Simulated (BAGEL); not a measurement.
# HF/cc-pVDZ (density fitting with cc-pvqz-jkfit) run of As4 (arsenic tetramer)

What is the vertical ionisation energy of As4 (arsenic tetramer) at HF/cc-pVDZ (density fitting with cc-pvqz-jkfit)? 

The calculation is run with BAGEL 1.2.2.

4 further runs of the same task are left out: 2 that didn't finish, 2 set aside as unsound or not needed.

**1. The molecule**

The species is As4 (4 atoms), meant as a singlet with charge 0. SMILES: `[As]12[As]3[As]1[As]23`. Geometry: relaxed at PBE0-D4/def2-TZVP.

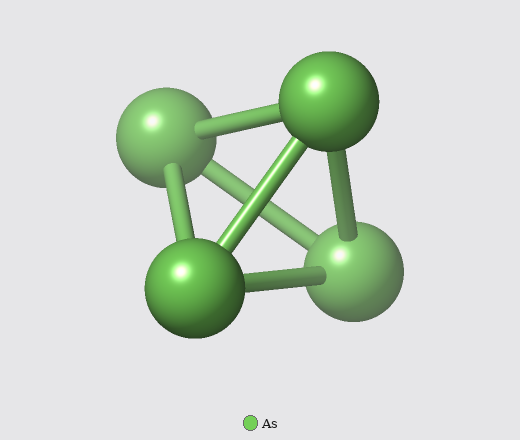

Viewed from a chosen angle; arsenic green.

**2. A single-point energy at HF/cc-pVDZ (density fitting with cc-pvqz-jkfit)**

File input.json:

```json
{ "bagel" : [

{
  "title" : "molecule",
  "basis" : "cc-pvdz.json",
  "df_basis" : "cc-pvqz-jkfit",
  "angstrom" : true,
  "geometry" : [
    { "atom" : "As", "xyz" : [    0.408230,   -1.037610,    0.980150 ] },
    { "atom" : "As", "xyz" : [   -0.244980,    1.281220,    0.708840 ] },
    { "atom" : "As", "xyz" : [   -1.243230,   -0.430680,   -0.687660 ] },
    { "atom" : "As", "xyz" : [    1.079970,    0.187070,   -1.001320 ] }
  ]
},
{ "title" : "hf" },
{ "title" : "print", "file" : "orbitals.molden", "orbitals" : true }

]}
```

The basis set cc-pVDZ is read from a file made from the Basis Set Exchange's data (not shown).

Run with:

```
$ BAGEL_NUM_THREADS=1 BAGEL input.json > input.out
```

The program printed:

```text
* using 1 threads per process

  ===============================================================
  ===============================================================

  *** Geometry ***

  { "atom" : "As", "xyz" : [      0.771443,     -1.960799,      1.852215 ] },
  { "atom" : "As", "xyz" : [     -0.462945,      2.421155,      1.339513 ] },
  { "atom" : "As", "xyz" : [     -2.349364,     -0.813867,     -1.299489 ] },
  { "atom" : "As", "xyz" : [      2.040848,      0.353511,     -1.892221 ] },

  Number of auxiliary basis functions:      872

  Since a DF basis is specified, we compute 2- and 3-index integrals:
    o Being stored without compression. Storage requirement is 0.081 GB

  Number of basis functions:      108
  Number of electrons      :      132

    * METHOD: MOLECULE                             0.54

  *** RHF ***

  === Nuclear Repulsion ===
  1426.2375139597

      * DIIS with orbital gradients will be used.

  === RHF iteration (cc-pvdz.json) ===
      0      -8936.72874731          0.00510694           0.35
      1      -8936.75521773          0.00207264           0.35
      2      -8936.76155195          0.00066917           0.35
      3      -8936.76282056          0.00012346           0.35
      4      -8936.76287328          0.00003050           0.35
      5      -8936.76287557          0.00000381           0.35
      6      -8936.76287560          0.00000062           0.35
      7      -8936.76287560          0.00000007           0.35
      8      -8936.76287560          0.00000001           0.35
    * SCF iteration converged.

    * Permanent dipole moment:
           (   -0.000000,     0.000003,     0.000000) a.u.

    * METHOD: HF                                   3.56

    * METHOD: PRINT                                0.02

  ===============================================================
```

It took 4.5 s on 1 thread of AMD EPYC 9R45 (Zen 5), shared host; peak memory 0.39 GiB.

**3. The doublet cation, same level**

File job.json:

```json
{ "bagel" : [

{
  "title" : "molecule",
  "basis" : "cc-pvdz.json",
  "df_basis" : "cc-pvqz-jkfit",
  "angstrom" : true,
  "geometry" : [
    { "atom" : "As", "xyz" : [       0.408230,      -1.037610,       0.980150 ] },
    { "atom" : "As", "xyz" : [      -0.244980,       1.281220,       0.708840 ] },
    { "atom" : "As", "xyz" : [      -1.243230,      -0.430680,      -0.687660 ] },
    { "atom" : "As", "xyz" : [       1.079970,       0.187070,      -1.001320 ] }
  ]
},

{
  "title" : "uhf",
  "charge" : 1,
  "nopen" : 1
},

{
  "title" : "print",
  "file" : "orbitals.molden",
  "orbitals" : true
}

]}
```

The basis set cc-pVDZ is read from a file made from the Basis Set Exchange's data (not shown).

Run with:

```
$ BAGEL_NUM_THREADS=1 BAGEL job.json > job.out
```

The program printed:

```text
* using 1 threads per process

  ===============================================================
  ===============================================================

  *** Geometry ***

  { "atom" : "As", "xyz" : [      0.771443,     -1.960799,      1.852215 ] },
  { "atom" : "As", "xyz" : [     -0.462945,      2.421155,      1.339513 ] },
  { "atom" : "As", "xyz" : [     -2.349364,     -0.813867,     -1.299489 ] },
  { "atom" : "As", "xyz" : [      2.040848,      0.353511,     -1.892221 ] },

  Number of auxiliary basis functions:      872

  Since a DF basis is specified, we compute 2- and 3-index integrals:
    o Being stored without compression. Storage requirement is 0.081 GB

  Number of basis functions:      108
  Number of electrons      :      132

    * METHOD: MOLECULE                             0.57

  *** Open-shell HF ***

  === Nuclear Repulsion ===
  1426.2375139597

      * DIIS with orbital gradients will be used.

  === UHF iteration (cc-pvdz.json) ===
      0      -8936.37890034          0.01597415           0.74
      1      -8936.44213977          0.00707090           0.74
      2      -8936.45507197          0.00386446           0.74
      3      -8936.45851699          0.00052976           0.73
      4      -8936.45905152          0.00011272           0.76
      5      -8936.45910885          0.00005037           0.78
      6      -8936.45912657          0.00003181           0.77
      7      -8936.45913557          0.00001501           0.76
      8      -8936.45913702          0.00000315           0.76
      9      -8936.45913725          0.00000152           0.73
     10      -8936.45913737          0.00000100           0.73
     11      -8936.45913741          0.00000091           0.74
     12      -8936.45913741          0.00000091           0.73
     13      -8936.45913741          0.00000091           0.73
     14      -8936.45913741          0.00000091           0.74
     15      -8936.45913741          0.00000091           0.74
     16      -8936.45913742          0.00000091           0.74
     17      -8936.45913742          0.00000092           0.75
     18      -8936.45913740          0.00000089           0.74
     19      -8936.45913738          0.00000088           0.74
     20      -8936.45913738          0.00000089           0.74
     21      -8936.45913739          0.00000089           0.74
     22      -8936.45913738          0.00000089           0.73
     23      -8936.45913740          0.00000090           0.73
     24      -8936.45913738          0.00000089           0.73
     25      -8936.45913736          0.00000089           0.73
     26      -8936.45913757          0.00000089           0.73
[... 50 lines of this table left out ...]
     77      -8936.45913257          0.00000192           0.74
     78      -8936.45913257          0.00000212           0.74
     79      -8936.45913258          0.00000025           0.75
     80      -8936.45913258          0.00000009           0.74
     81      -8936.45913258          0.00000005           0.74
     82      -8936.45913258          0.00000003           0.74
     83      -8936.45913258          0.00000003           0.74
     84      -8936.45913258          0.00000003           0.77
     85      -8936.45913258          0.00000003           0.76
     86      -8936.45913258          0.00000002           0.77
     87      -8936.45913258          0.00000002           0.75
     88      -8936.45913258          0.00000001           0.77
     89      -8936.45913258          0.00000001           0.79
    * SCF iteration converged.

    * S^2 (UHF) is 0.7812

    * Permanent dipole moment:
           (   -0.000001,    -0.000003,     0.000001) a.u.

    * METHOD: UHF                                 66.78

    * METHOD: PRINT                                0.02

  ===============================================================
```

Run time: 68 s. Hardware: 1 thread of AMD EPYC 9R45 (Zen 5), shared host; peak memory 0.39 GiB.

**4. Outcome**

At HF/cc-pVDZ (density fitting with cc-pvqz-jkfit):

```
                                          quantity           value
                         singlet As4: total energy  -8936.76288 Eh
                        singlet As4: dipole moment          0.00 D
                          singlet As4: HOMO energy        -8.92 eV
                          singlet As4: LUMO energy         2.10 eV
                        singlet As4: HOMO–LUMO gap        11.03 eV
                      doublet cation: total energy  -8936.45913 Eh
                              doublet cation: ⟨S²⟩           0.781
vertical ionisation energy (to the doublet cation)        8.265 eV
```

**Reading.** The vertical ionisation energy comes to 8.27 eV (191 kcal/mol). −ε(HOMO) before ionisation, 8.92 eV, is 0.66 eV above this ionisation energy.
